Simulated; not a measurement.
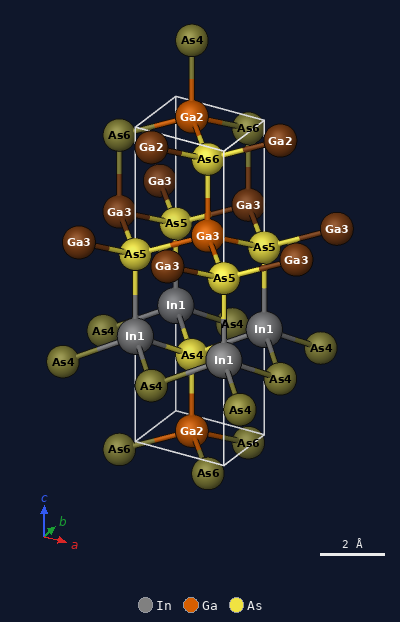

Fig. 1: The structure (ball-and-stick view of the cell of the calculation, seen slightly off an axis; neighbours outside the cell are drawn fainter; atoms are numbered from 1 in the order of the input). An atom can appear more than once, as a periodic image. Near neighbours in the periodic cell (some may lie outside the picture): In has 4 As at 2.61 to 2.67 Å; Ga has 4 As at 2.48 to 2.53 Å; As has 1 Ga at 2.48 Å and 3 In at 2.61 Å; As has 3 Ga at 2.53 Å and 1 In at 2.67 Å; As has 4 Ga at 2.49 to 2.53 Å.

**Band-structure calculation, with input and output: InGa2As3**

System: InGa2As3 (P3m1, 6 atoms in the cell).
Method: DFT LDA, scalar-relativistic, plane waves, PAW, no spin polarisation.

The structure was made by a generator, so it may or may not be a known phase. Figures and captions count atoms from 1; the log counts them from 0 in places.

**Input file**
```yaml
crystal:
  lattice:
    - [4.166111288, -2.89e-08, 0.0]
    - [-2.083055619, 3.6079582248, 0.0]
    - [0.0, 0.0, 10.2422423]
  atoms:
    - { symbol: In, position: [0.0, 0.0, 0.334817] }
    - { symbol: Ga, position: [0.3333333333, 0.6666666667, 0.993816] }
    - { symbol: Ga, position: [0.6666666667, 0.3333333333, 0.673236] }
    - { symbol: As, position: [0.3333333333, 0.6666666667, 0.235908] }
    - { symbol: As, position: [0.0, 0.0, 0.595624] }
    - { symbol: As, position: [0.6666666667, 0.3333333333, 0.916599] }
basis:
  ecutwfc: 420
kpoints:
  mp_grid: { grid: [12, 12, 4] }
  band_path:
    path:
      - [[0.0, 0.0, 0.0], [0.5, 0.0, 0.0], [0.33333333, 0.33333333, 0.0], [0.0, 0.0, 0.0], [0.0, 0.0, 0.5], [0.5, 0.0, 0.5], [0.33333333, 0.33333333, 0.5], [0.0, 0.0, 0.5]]
      - [[0.5, 0.0, 0.5], [0.5, 0.0, 0.0]]
      - [[0.33333333, 0.33333333, 0.5], [0.33333333, 0.33333333, 0.0]]
    npoints: 14
hamiltonian:
  xc: lda
scf:
  occupations: { method: gaussian, width: 0.1 }
  n_extra_bands: 15
output:
  forces: true
  stress: true
  eigenvalues: true
  populations: true
  dos: { projected: true, de: 0.02, nscf_kmesh: { grid: [15, 15, 5] } }
  bader: true
  write_density: true
  write_potential: true
  elf: true
  volumetric_format: npy
```

Hardware: 4 threads of Arm Neoverse V2, 24 GiB of memory available, shared host.

Launch command:
```bash
dft run input.yaml --threads 4 --pin off --max-ram 8192MiB --backend cpu --events-out ev --progress --plain --runs-dir out
```

**The program's output**
```
scf.n_extra_bands = 15 over 42 filled bands (N_el = 84.0): the run solves 57 bands
Engine: dft, aarch64-unknown-linux-gnu
Pseudopotentials: kind: paw
Pseudopotential: In, paw, valence charge 13, recommended cutoff 420 eV (normal), In.paw
Pseudopotential: Ga, paw, valence charge 13, recommended cutoff 420 eV (normal), Ga.paw
Pseudopotential: As, paw, valence charge 15, recommended cutoff 420 eV (normal), As.paw
Functional definition: SPW92
  exchange = slater_x
  correlation = pw_c
Crystal: 6 atoms, lattice volume = 153.953 Å³
Basis set: ecut = 420 eV, 2969 PW (Γ)
Bands: 57, of which v1, the nominal top of the filled ones, is band 42 counted from 1 (41 counted from 0)
Symmetry: 6 space group operations
Space group: P3m1 (ITA 156), of the structure as read, at distance tolerance 5.4e-5 Å
k-points: 69 of 576 (time reversal used)
Non-local potential: In, projectors of the file, l = 0: 2, l = 1: 2, l = 2: 2, l = 3: 2
Non-local potential: Ga, projectors of the file, l = 0: 2, l = 1: 2, l = 2: 3, l = 3: 1
Non-local potential: As, projectors of the file, l = 0: 2, l = 1: 2, l = 2: 3, l = 3: 1
PAW form: soft (Blöchl's): semilocal exchange-correlation on the pseudo side does not see the compensation charge
PAW frozen core: In, regenerated for the run's functional, and the local potential with it (the file was generated under x = pbe(κ = 0.804, μ = 0.2195149727645171), c = pbe(β = 0.06672455060314922))
PAW frozen core: Ga, regenerated for the run's functional, and the local potential with it (the file was generated under x = pbe(κ = 0.804, μ = 0.2195149727645171), c = pbe(β = 0.06672455060314922))
PAW frozen core: As, regenerated for the run's functional, and the local potential with it (the file was generated under x = pbe(κ = 0.804, μ = 0.2195149727645171), c = pbe(β = 0.06672455060314922))
PAW one-centre angular grid: In, 590 points (default); XC on 64 Gauss nodes
PAW one-centre angular grid: Ga, 590 points (default); XC on 64 Gauss nodes
PAW one-centre angular grid: As, 590 points (default); XC on 64 Gauss nodes
Initial density: superposition of atomic densities (neutral atoms: chi_scale 0, normalization atom), corrected by the library's trained network
Initial wavefunctions: pseudopotential atomic-orbital guess
Functional: x = slater, c = lda
SCF iter   1: F=—  HF=-27193.531049 eV  |F-HF|=—  |Δ(HF+E_count)|=         —  Δρ=5.97e-3  dr2=5.73e-2  ethr=1.77e-3  ⟨swp⟩=5.6  Hψ=14920  notcnv=0  defer=141
preconditioner: auto → Resta (q_TF=auto, 2.466 Å⁻¹)  ε∞=3.0  [insulator: Δε(μ)=0.367 eV  Ē_g=15.688 eV  σ=0.100 eV  W_gap=0.72  n_scr=38 (ndim 8)  ℏωp=22.0 eV  f_vac=0.109  D(μ)=0.08/eV (n_scr^D=0)  ε∞_Penn≈3.0]
SCF iter   2: F=—  HF=-27193.514650 eV  |F-HF|=—  |Δ(HF+E_count)|=   1.64e-2  Δρ=2.98e-3  dr2=9.05e-3  ethr=6.83e-5  ⟨swp⟩=1.0  Hψ=4554  notcnv=0  defer=187
SCF iter   3: F=—  HF=-27193.513117 eV  |F-HF|=—  |Δ(HF+E_count)|=   1.53e-3  Δρ=8.57e-4  dr2=1.49e-3  ethr=1.08e-5  ⟨swp⟩=2.0  Hψ=5146  notcnv=0  defer=187
SCF iter   4: F=—  HF=-27193.512858 eV  |F-HF|=—  |Δ(HF+E_count)|=   2.59e-4  Δρ=3.23e-4  dr2=1.63e-4  ethr=1.77e-6  ⟨swp⟩=2.0  Hψ=5565  notcnv=0  defer=187
SCF iter   5: F=—  HF=-27193.512850 eV  |F-HF|=—  |Δ(HF+E_count)|=   7.80e-6  Δρ=1.01e-4  dr2=2.02e-5  ethr=1.94e-7  ⟨swp⟩=2.0  Hψ=5191  notcnv=0  defer=187
SCF iter   6: F=—  HF=-27193.512854 eV  |F-HF|=—  |Δ(HF+E_count)|=   3.82e-6  Δρ=3.45e-5  dr2=2.65e-6  ethr=2.41e-8  ⟨swp⟩=2.0  Hψ=5149  notcnv=0  defer=187
SCF iter   7: F=—  HF=-27193.512854 eV  |F-HF|=—  |Δ(HF+E_count)|=   2.72e-7  Δρ=1.12e-5  dr2=2.29e-7  ethr=3.16e-9  ⟨swp⟩=2.0  Hψ=5492  notcnv=0  defer=187
SCF iter   8: F=-27193.512855 eV  HF=-27193.512855 eV  |F-HF|=6.13e-9  |Δ(HF+E_count)|=   3.41e-8  Δρ=3.12e-6  dr2=1.32e-8  ethr=1.19e-10  ⟨swp⟩=13.7  Hψ=28981  notcnv=0
SCF 1 converged in 8 iterations: F = -27193.512855 eV  dr2 = 1.32e-8
  greatest PAW one-centre occupation: 0.999 electrons in one spin orbital (limit 2), on the As atom at site 4 (counted from 0), in its partial waves of l = 2
NSCF: frozen V_eff on 129 k-points
NSCF: frozen V_eff on 119 k-points
SCF converged after 8 iterations
Free energy (F): -27193.512855 eV
Harris-Foulkes:  -27193.512855 eV  (|F-HF|=6.13e-9)
Internal energy: -27193.512441 eV  (E = F + TS)
E sigma→0 (E₀):  -27193.512648 eV
Entropy (-TS):   -0.000414 eV (-0.069 meV/atom)
Fermi energy:    7.179529 eV
--- Per-component energies (eV) ---
  E_band       = -1023.585845
  E_kinetic    = 783.964395
  E_local      = -11451.367905  (includes V_loc(G=0)·N_el)
  E_nonlocal   = -772.499038
  E_hartree    = 5661.550980
  E_xc         = -585.738981
  E_vxc        = -454.112763  (∫ρ·V_xc dr)
  E_paw        = -13103.320997  (= ΣΔE_a)
  E_vpaw       = -452.676942  (= ΣTr[D̂ρ^β])
  E_aug_tail   = -0.000189  (compensation charges beyond the density's cutoff)
  E_ewald      = -7736.067892
  E_core_change = 9.967186  (= ΣΔE_core)
  E_smearing   = -0.000414  (= −TS)
  E_closure    = 0.000000  (closes the sum)
  Σ components = -27193.512855   (vs F -27193.512855, Δ=0.00e0)
--- Forces (eV/Å), atoms counted from 1 ---
  atom   1  In     0.00000000     0.00000000    -0.07844307
  atom   2  Ga     0.00000000     0.00000000     0.03836814
  atom   3  Ga     0.00000000     0.00000000     0.03072798
  atom   4  As     0.00000000    -0.00000000     0.05938399
  atom   5  As    -0.00000000    -0.00000000    -0.01644277
  atom   6  As    -0.00000000    -0.00000000    -0.03359001
  max |Σ_I F_I| component: 4.25e-6 eV/Å
--- Stress (GPa, compression-positive) ---
       -4.340024       0.000000      -0.000000
        0.000000      -4.340024       0.000000
       -0.000000       0.000000      -4.442490
  P = ⅓ Tr σ = -4.3742 GPa (-43.742 kbar)
--- Band table (eV; the first three rows and the last of 69) ---
  k-point 0: bands = ["-28.2794", "-28.2794", "-28.2791", "-28.2791", "-28.2779", "-28.2730", "-28.2720", "-28.2720", "-28.2682", "-28.2682", "-27.9861", "-27.9781", "-27.9781", "-27.9633", "-27.9633", "-7.8785", "-7.8448", "-7.8243", "-7.8243", "-7.8124", "-7.8124", "-7.7746", "-7.7746", "-7.7626", "-7.7626", "-7.2130", "-7.1535", "-7.1535", "-7.0404", "-7.0404", "-5.1105", "-4.1526", "-4.0172", "1.8292", "2.0436", "5.9973", "5.9973", "6.3254", "6.3254", "6.5110", "6.9430", "7.1361", "7.1361", "7.4998", "8.4010", "10.6803", "10.6803", "10.7229", "11.3925", "11.3925", "11.9665", "11.9665", "13.0571", "13.6574", "14.3084", "15.1905", "15.4416"]
  k-point 1: bands = ["-28.2794", "-28.2794", "-28.2791", "-28.2791", "-28.2779", "-28.2730", "-28.2720", "-28.2720", "-28.2682", "-28.2682", "-27.9861", "-27.9781", "-27.9781", "-27.9633", "-27.9633", "-7.8787", "-7.8445", "-7.8243", "-7.8243", "-7.8125", "-7.8125", "-7.7746", "-7.7746", "-7.7626", "-7.7626", "-7.2132", "-7.1535", "-7.1535", "-7.0404", "-7.0404", "-5.0471", "-4.4653", "-3.7324", "1.1587", "3.0104", "5.5200", "5.9547", "5.9547", "6.4236", "6.4236", "7.0612", "7.0612", "7.4689", "7.5852", "8.5589", "10.7279", "10.8061", "10.8061", "11.3409", "11.3409", "11.9139", "11.9139", "12.3230", "14.1102", "14.5678", "15.4451", "15.8036"]
  k-point 2: bands = ["-28.2794", "-28.2794", "-28.2791", "-28.2791", "-28.2779", "-28.2730", "-28.2720", "-28.2720", "-28.2682", "-28.2682", "-27.9861", "-27.9781", "-27.9781", "-27.9633", "-27.9633", "-7.8790", "-7.8443", "-7.8242", "-7.8242", "-7.8125", "-7.8125", "-7.7746", "-7.7746", "-7.7626", "-7.7626", "-7.2134", "-7.1535", "-7.1535", "-7.0404", "-7.0404", "-4.9328", "-4.6902", "-3.5846", "0.8677", "4.1409", "4.3445", "5.9232", "5.9232", "6.5320", "6.5320", "6.9658", "6.9658", "7.4680", "7.8096", "8.7429", "10.8645", "10.9963", "10.9963", "11.2303", "11.2303", "11.7076", "11.8530", "11.8530", "14.2328", "15.3264", "15.3862", "15.7901"]
  k-point 68: bands = ["-28.2791", "-28.2790", "-28.2788", "-28.2788", "-28.2774", "-28.2725", "-28.2720", "-28.2719", "-28.2683", "-28.2683", "-27.9858", "-27.9782", "-27.9781", "-27.9630", "-27.9629", "-7.8940", "-7.8659", "-7.8425", "-7.8082", "-7.7996", "-7.7976", "-7.7775", "-7.7767", "-7.7660", "-7.7647", "-7.2952", "-7.1262", "-7.1222", "-7.0465", "-7.0439", "-3.3218", "-3.1795", "-2.9548", "0.7640", "0.7718", "1.4826", "3.6811", "3.6966", "4.0086", "4.8025", "4.8346", "4.9128", "10.1696", "10.2231", "10.3277", "10.9659", "11.1197", "11.2971", "12.4126", "12.4908", "13.1513", "13.7387", "13.7807", "14.5343", "15.1273", "15.2521", "15.2705"]
--- Löwdin populations: 6 sites ---
  site symbol       q [e]
     0     In     12.7592
     1     Ga     12.9537
     2     Ga     12.9607
     3     As     15.1686
     4     As     15.0507
     5     As     14.9952
  spilling = 0.001333 (of n_electrons = 84.000000)
--- Bader charges: 6 sites ---
  site symbol  charge [e]  shift [e]
     0     In      0.6412     0.0019
     1     Ga      0.6014     0.0003
     2     Ga      0.5903     0.0003
     3     As     -0.6483     0.0015
     4     As     -0.6014     0.0006
     5     As     -0.5831     0.0003
  estimated error of the sums over rays = 3.1e-4 e
```

**File bader_charges.tsv**
```
# site	symbol	x_ang	y_ang	z_ang	partial_charge_e	electrons	volume_ang3	relative_density_drop	shared_charge_e	partial_wave_shift_e
# quadrature_error_electrons = 3.1e-4
0	In	0.0000	0.0000	3.4293	0.64117	48.35883	24.38	-	0.64117	0.00189
1	Ga	0.0000	2.4053	10.1789	0.60139	30.39861	19.18	-	0.60139	0.00028
2	Ga	2.0831	1.2027	6.8954	0.59033	30.40967	19.24	-	0.59033	0.00032
3	As	0.0000	2.4053	2.4162	-0.64834	33.64834	29.91	-	-0.64834	0.00155
4	As	0.0000	0.0000	6.1005	-0.60142	33.60142	31.11	-	-0.60142	0.00063
5	As	2.0831	1.2027	9.3880	-0.58314	33.58314	30.13	-	-0.58314	0.00032
```

**File populations.tsv**
```
# site	symbol	l	j	q
# orbitals = lowdin
# n_electrons = 84.000000
# spilling = 0.001333
0	In	0_5S	-	1.102602
0	In	1_5P	-	1.675809
0	In	2_4D	-	9.980758
1	Ga	0_4S	-	1.190558
1	Ga	1_4P	-	1.773438
1	Ga	2_3D	-	9.989704
2	Ga	0_4S	-	1.192217
2	Ga	1_4P	-	1.778557
2	Ga	2_3D	-	9.989928
3	As	0_4S	-	1.522665
3	As	1_4P	-	3.648766
3	As	2_3D	-	9.997150
4	As	0_4S	-	1.538548
4	As	1_4P	-	3.514823
4	As	2_3D	-	9.997351
5	As	0_4S	-	1.525518
5	As	1_4P	-	3.472410
5	As	2_3D	-	9.997229
```

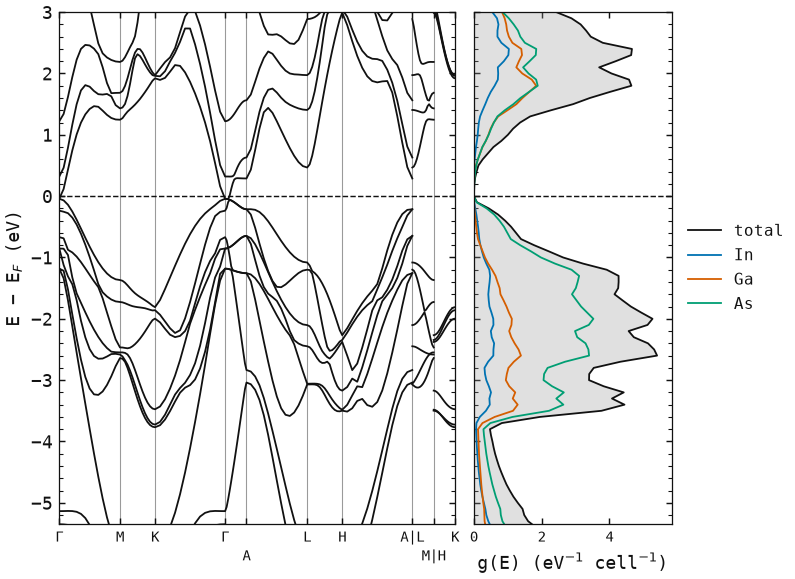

Fig. 2: Band structure along Γ–M–K–Γ–A–L–H–A|L–M|H–K and density of states (projected on Löwdin-orthogonalised atomic shells), with energies from the Fermi level. Few states lie at the Fermi level: a semimetal, or a gap closed by the functional.

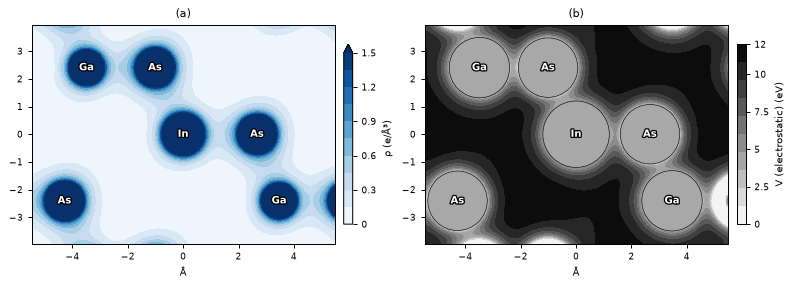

Fig. 3: (a) valence electron density; (b) electrostatic potential energy of an electron on the (110) plane of the conventional cell. Grey discs, where drawn, cover atomic cores. Ga–As (2.48 Å): ρ is about 0.48 e/Å³ halfway. In–As (2.61 Å): the density is about 0.42 e/Å³ at the midpoint. Ga–As (2.53 Å): the density is about 0.43 e/Å³ at the midpoint. In–As (2.67 Å): ρ is about 0.39 e/Å³ halfway. The density dies away to nearly zero in the voids. Outside the cores the potential energy rises away from the atoms and is highest about 2.5 Å from the nearest atoms; outside the discs it spans about 11 eV, and its zero is arbitrary. In a PAW calculation such maps are meaningful between the atoms, not at the nuclei.

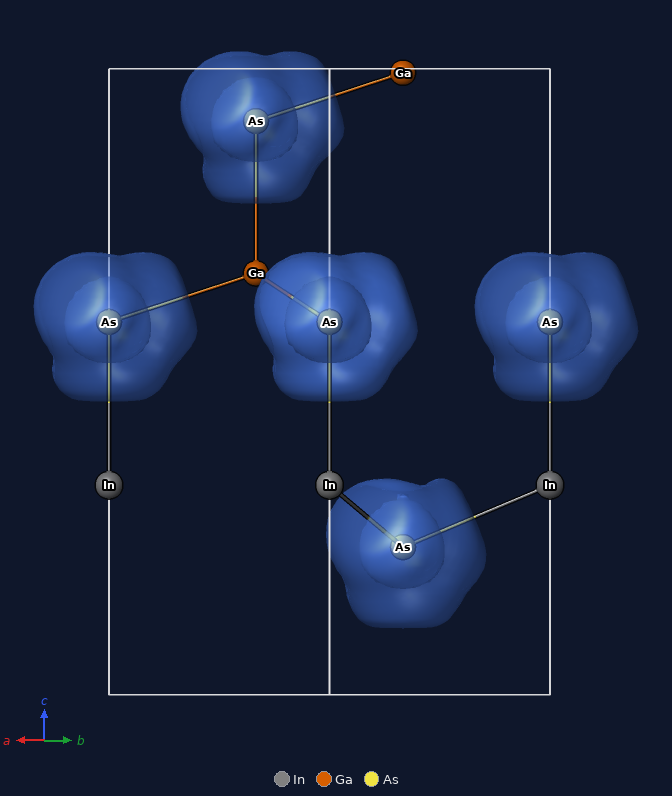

Fig. 4: Isosurface of the ELF at 0.6 (blue), seen along [110]. Only the valence region is drawn (cores and ρ < 0.01 e/Å³ removed). Sticks mark near contacts. The outline is the cell set on symmetry axes. Profiles from the grid: Ga–As (2.48 Å): the ELF peaks at about 0.75 between the atoms, which marks localised, shared-pair bonding. In–As (2.61 Å): the ELF peaks at about 0.75 between the atoms.

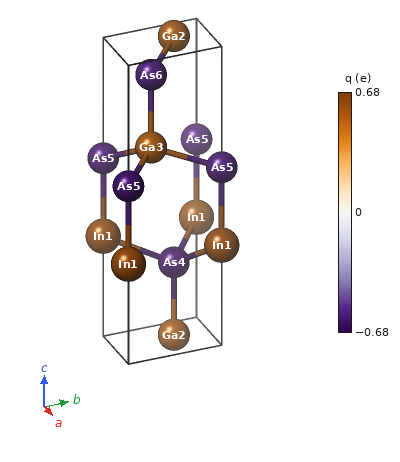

Fig. 5: Bader charges, as the colour of each atom (ball-and-stick view of the cell of the calculation, seen slightly off an axis; atoms are numbered from 1 in the order of the input). By element: In +0.64, Ga +0.59 to +0.60 and As −0.65 to −0.58 e.

**Key numbers**

| quantity | value |
| --- | --- |
| outcome | converged |
| space group (tolerance 0.01 Å) | P3m1 (156) |
| electrons treated | 84 |
| free energy | −27193.5129 eV |
| Fermi energy | 7.180 eV |
| gap on the k-point mesh | none (metallic) |
| pressure | −4.37 GPa |
| largest force (length of the vector) | 0.078 eV/Å |
| wall time | 73 s (CPU time 4.8 min) |
| peak memory | 1.1 GiB |
